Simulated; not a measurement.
# One shape, several levels: triplet C6H12

Wanted: a comparison of 6 runs (U-r2SCAN/6-31G*, U-revPBE/6-31G*, U-wB97M-V/6-31G*, UB2PLYP/6-31G*, UCCSD/6-31G*, UCCSD(T)/6-31G*) of triplet C6H12. 

The calculation is run with an electronic-structure code.

30 further runs of the same task are left out: 30 set aside as unsound or not needed. Runs told in other sessions of the task aren't counted.

## (1) The system as given

The species is C6H12 (18 atoms), meant as a triplet with charge 0. As SMILES of the parent species, `CCC=C(C)C`. The coordinates come from a PBE0-D4/def2-TZVP relaxation. This is one conformer, not always the lowest. That shape belongs to the parent species and isn't relaxed for this state.

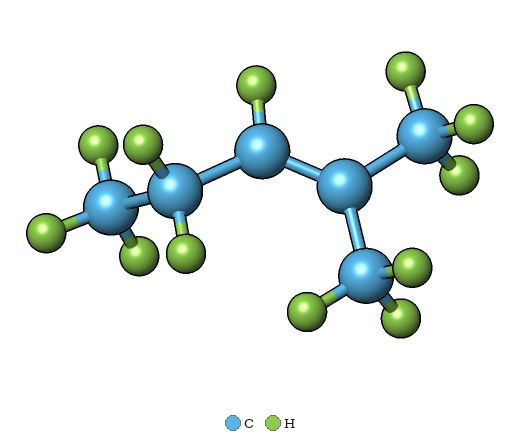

The structure, seen from a chosen angle (carbon blue, hydrogen green).

## (2) A single-point energy at U-r2SCAN/6-31G(d) (spherical functions) (run 1)

File run.yaml:

```yaml
crystal:
  periodic: [false, false, false]
  atoms:
    - symbol: C
      position_ang: [-2.230750, -1.211070, -0.510360]
    - symbol: C
      position_ang: [-0.864800, -1.348630, 0.154700]
    - symbol: C
      position_ang: [-0.334910, -0.036660, 0.630310]
    - symbol: C
      position_ang: [0.760260, 0.610360, 0.229960]
    - symbol: C
      position_ang: [1.125490, 1.937900, 0.818880]
    - symbol: C
      position_ang: [1.715500, 0.110790, -0.807700]
    - symbol: H
      position_ang: [-2.951700, -0.745670, 0.167130]
    - symbol: H
      position_ang: [-2.629270, -2.185060, -0.804680]
    - symbol: H
      position_ang: [-2.166670, -0.584650, -1.403210]
    - symbol: H
      position_ang: [-0.167480, -1.828180, -0.535470]
    - symbol: H
      position_ang: [-0.956770, -2.025990, 1.012780]
    - symbol: H
      position_ang: [-0.945600, 0.450220, 1.390780]
    - symbol: H
      position_ang: [2.114190, 1.898920, 1.289650]
    - symbol: H
      position_ang: [0.402210, 2.260280, 1.569290]
    - symbol: H
      position_ang: [1.181860, 2.708720, 0.042260]
    - symbol: H
      position_ang: [2.717360, -0.008110, -0.380790]
    - symbol: H
      position_ang: [1.810730, 0.839260, -1.620120]
    - symbol: H
      position_ang: [1.420330, -0.842400, -1.243430]
basis:
  gaussian:
    orbitals: 6-31G_st_-spherical.json
hamiltonian:
  xc: r2scan
output:
  orbitals: {seedname: orbitals}
accuracy: high
magnetization:
  spin_polarized: true
  initial_magnetization: 2
```

The basis set 6-31G* is read from a file made from the Basis Set Exchange's data (not shown).

The run is started by

```bash
$ dft run run.yaml --threads 1 --pin off --max-ram 3480MiB --events-out events.jsonl --progress --plain --runs-dir runs
```

Standard output:

```text
Warning: RAYON_NUM_THREADS=1 ignored (pool sized by the plan → 1); use --threads N
Functional definition: r2SCAN
  name "r2SCAN"
  parameter k0 = 0.174
  parameter k1 = 0.065
  parameter a1 = 4.9479
  exchange = r2scan_x(k0 = k0, k1 = k1, a1 = a1)
  correlation = r2scan_c
2815 factors; integrals over basis functions are off by at most 7.2e-9 eV
mean field evaluation 1: about -6397.6546 eV, gradient 4.7e1 eV
mean field evaluation 2: about -6391.8176 eV, gradient 5.7e1 eV
mean field evaluation 4: about -6409.0935 eV, gradient 2.6e0 eV
mean field evaluation 8: about -6409.1143 eV, gradient 9.2e-2 eV
mean field evaluation 16: about -6409.1143 eV, gradient 7.3e-5 eV
mean field -6409.11431819 eV, -235.5306069399 hartree, gradient 5.1e-8 eV, S^2 2.011690; 0 other end points of the search recorded, 0 dependent functions left out
reference -6409.11431968 eV, -235.5306069944 hartree; 25, 23 occupied and 83, 85 virtual orbitals, 2815 factors
Total energy: -6409.11431968 eV, -235.5306069944 hartree
```

Wall time 40 s (1 thread of Arm Neoverse V1, shared host); peak memory 0.67 GiB.

## (3) A single-point energy at U-revPBE/6-31G(d) (spherical functions) (run 2)

File input.yaml:

```yaml
crystal:
  periodic: [false, false, false]
  atoms:
    - {symbol: C, position_ang: [-2.230750, -1.211070, -0.510360]}
    - {symbol: C, position_ang: [-0.864800, -1.348630, 0.154700]}
    - {symbol: C, position_ang: [-0.334910, -0.036660, 0.630310]}
    - {symbol: C, position_ang: [0.760260, 0.610360, 0.229960]}
    - {symbol: C, position_ang: [1.125490, 1.937900, 0.818880]}
    - {symbol: C, position_ang: [1.715500, 0.110790, -0.807700]}
    - {symbol: H, position_ang: [-2.951700, -0.745670, 0.167130]}
    - {symbol: H, position_ang: [-2.629270, -2.185060, -0.804680]}
    - {symbol: H, position_ang: [-2.166670, -0.584650, -1.403210]}
    - {symbol: H, position_ang: [-0.167480, -1.828180, -0.535470]}
    - {symbol: H, position_ang: [-0.956770, -2.025990, 1.012780]}
    - {symbol: H, position_ang: [-0.945600, 0.450220, 1.390780]}
    - {symbol: H, position_ang: [2.114190, 1.898920, 1.289650]}
    - {symbol: H, position_ang: [0.402210, 2.260280, 1.569290]}
    - {symbol: H, position_ang: [1.181860, 2.708720, 0.042260]}
    - {symbol: H, position_ang: [2.717360, -0.008110, -0.380790]}
    - {symbol: H, position_ang: [1.810730, 0.839260, -1.620120]}
    - {symbol: H, position_ang: [1.420330, -0.842400, -1.243430]}
basis:
  gaussian:
    orbitals: 6-31G_st_-spherical.json
magnetization:
  spin_polarized: true
  initial_magnetization: 2
hamiltonian:
  xc: {name: revPBE}
accuracy: high
output: {orbitals: {seedname: orbitals}}
```

The basis set 6-31G* is read from a file made from the Basis Set Exchange's data (not shown).

The run is started by

```bash
$ dft run input.yaml --threads 1 --pin off --max-ram 3480MiB --events-out events.jsonl --progress --plain --runs-dir runs
```

Standard output:

```text
Warning: RAYON_NUM_THREADS=1 ignored (pool sized by the plan → 1); use --threads N
Functional definition: revPBE
  name "revPBE"
  parameter kappa = 1.245
  parameter beta = 0.06672455060314922
  exchange = pbe_x(kappa = kappa, mu = beta*pi^2/3)
  correlation = pbe_c(beta = beta)
2815 factors; integrals over basis functions are off by at most 7.2e-9 eV
mean field evaluation 1: about -6397.7474 eV, gradient 5.1e1 eV
mean field evaluation 2: about -6383.4161 eV, gradient 7.0e1 eV
mean field evaluation 4: about -6411.0715 eV, gradient 4.6e0 eV
mean field evaluation 8: about -6411.1522 eV, gradient 9.3e-2 eV
mean field evaluation 16: about -6411.1522 eV, gradient 7.6e-5 eV
mean field -6411.15220778 eV, -235.6054980010 hartree, gradient 5.7e-8 eV, S^2 2.006354; 0 other end points of the search recorded, 0 dependent functions left out
reference -6411.15221160 eV, -235.6054981412 hartree; 25, 23 occupied and 83, 85 virtual orbitals, 2815 factors
Total energy: -6411.15221160 eV, -235.6054981412 hartree
```

Run time: 22 s. Hardware: 1 thread of Arm Neoverse V1, shared host; peak memory 0.46 GiB.

Runs 3 to 5 aren't shown in full; the table further down has their settings and results.

## (4) A single-point energy at UCCSD(T)/6-31G(d) (spherical functions) (run 6)

File run.yaml:

```yaml
basis:
  gaussian:
    orbitals: 6-31G_st_-spherical.json
crystal:
  periodic: [false, false, false]
  atoms:
    - {symbol: C, position_ang: [-2.230750, -1.211070, -0.510360]}
    - {symbol: C, position_ang: [-0.864800, -1.348630, 0.154700]}
    - {symbol: C, position_ang: [-0.334910, -0.036660, 0.630310]}
    - {symbol: C, position_ang: [0.760260, 0.610360, 0.229960]}
    - {symbol: C, position_ang: [1.125490, 1.937900, 0.818880]}
    - {symbol: C, position_ang: [1.715500, 0.110790, -0.807700]}
    - {symbol: H, position_ang: [-2.951700, -0.745670, 0.167130]}
    - {symbol: H, position_ang: [-2.629270, -2.185060, -0.804680]}
    - {symbol: H, position_ang: [-2.166670, -0.584650, -1.403210]}
    - {symbol: H, position_ang: [-0.167480, -1.828180, -0.535470]}
    - {symbol: H, position_ang: [-0.956770, -2.025990, 1.012780]}
    - {symbol: H, position_ang: [-0.945600, 0.450220, 1.390780]}
    - {symbol: H, position_ang: [2.114190, 1.898920, 1.289650]}
    - {symbol: H, position_ang: [0.402210, 2.260280, 1.569290]}
    - {symbol: H, position_ang: [1.181860, 2.708720, 0.042260]}
    - {symbol: H, position_ang: [2.717360, -0.008110, -0.380790]}
    - {symbol: H, position_ang: [1.810730, 0.839260, -1.620120]}
    - {symbol: H, position_ang: [1.420330, -0.842400, -1.243430]}
total_charge: 0
scf:
  omitted_lower_state_checks: [cluster_reference, increment]
magnetization:
  spin_polarized: true
  initial_magnetization: 2
correlation:
  method: ccsd_t
  frozen_orbitals: {C: 1, H: 0}
accuracy: high
```

The basis set 6-31G* is read from a file made from the Basis Set Exchange's data (not shown).

The run is started by

```bash
$ dft run run.yaml --threads 1 --pin off --max-ram 3480MiB --events-out events.jsonl --progress --plain --runs-dir runs
```

Standard output, cut to the lines that bear on the results:

```text
Warning: RAYON_NUM_THREADS=1 ignored (pool sized by the plan → 1); use --threads N
Functional definition: HF
  name "HF"
[...]
2815 factors; integrals over basis functions are off by at most 7.2e-9 eV
[...]
mean field -6368.75204402 eV, -234.0473207224 hartree, gradient 3.2e-8 eV, S^2 2.023804; 0 other end points of the search recorded, 0 dependent functions left out
6 core orbitals not correlated: weight in the atoms' cores, before any rotation towards them, 1.000 or more for the frozen orbitals, at most 0.000 for the correlated occupied ones
reference -6368.75204402 eV, -234.0473207224 hartree; 19, 17 occupied and 83, 85 virtual orbitals, 2815 factors
second order -19.83512705 eV of doubles, -0.00000000 eV of singles
cycle   1  -21.30936447 eV  change    -1.5e0 eV  update   9.9e-2
[...]
cycle  24  -22.06750001 eV  change    1.4e-9 eV  update   3.9e-9
perturbative correction -0.60776258 eV, -0.0223348629 hartree
Total energy: -6391.42730661 eV, -234.8806212528 hartree
Checks for a lower state left out: cluster_reference, increment
```

Wall time 6.4 min (1 thread of Arm Neoverse V1, shared host); peak memory 2.5 GiB.

## (5) All runs side by side

| run | level | frozen core orbitals | energy (Eh) | HOMO energy (eV) | ⟨S²⟩ | wall time |
| --- | --- | --- | --- | --- | --- | --- |
| 1 | U-r2SCAN/6-31G* (spherical functions) | – | -235.530607 | -1.26 | 2.012 | 40 s |
| 2 | U-revPBE/6-31G* (spherical functions) | – | -235.605498 | -0.85 | 2.006 | 22 s |
| 3 | U-wB97M-V/6-31G* (spherical functions) | – | -235.530667 | -4.03 | 2.006 | 4.8 min |
| 4 | UB2PLYP/6-31G* (spherical functions) | 6 | -235.365659 | -3.23 | 2.012 | 31 s |
| 5 | UCCSD/6-31G* (spherical functions) | 6 | -234.858286 | – | 2.024 | 3.8 min |
| 6 | UCCSD(T)/6-31G* (spherical functions) | 6 | -234.880621 | – | 2.024 | 6.4 min |

## (6) Summary of results

```
                                          quantity          value
                               run 6: total energy  -234.88062 Eh
run 6: correlation energy (6 core orbitals frozen)     -833.3 mEh
                             run 6: (T) correction     -22.33 mEh
          run 6: ⟨S²⟩ of the reference determinant          2.024
                              run 6: T1 diagnostic          0.012
```

Totals of different functionals can't be ranked against each other. All runs together took 17 min, the longest 6.4 min.
